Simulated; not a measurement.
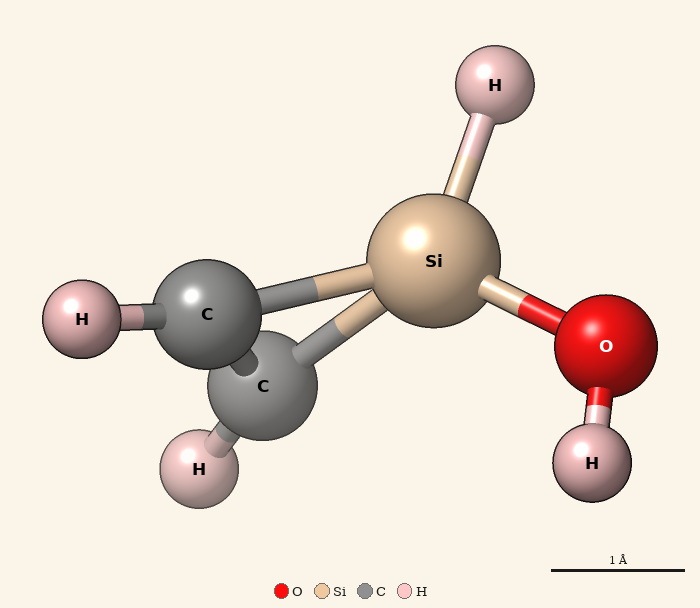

Depth is shown by fading: the farther an atom, the more it takes the colour of the background. Computed geometry: PBE0-D4/def2-TZVP optimisation. No frequency run is at hand to confirm it as a minimum. Masses are those of the most abundant isotopes; constants are for the rigid equilibrium geometry.

**Classify the rotor and give the rotational constants (MHz).**

An asymmetric top (Cs): A = 17407, B = 4517, C = 4483 MHz. Ray's parameter κ is −0.99, close to the prolate limit.

Cost: the PBE0-D4/def2-TZVP run behind this (8 atoms in its input) took 20 s on 2 threads of Arm Neoverse V2. The host was shared, so the time is rough. The program was a development build.
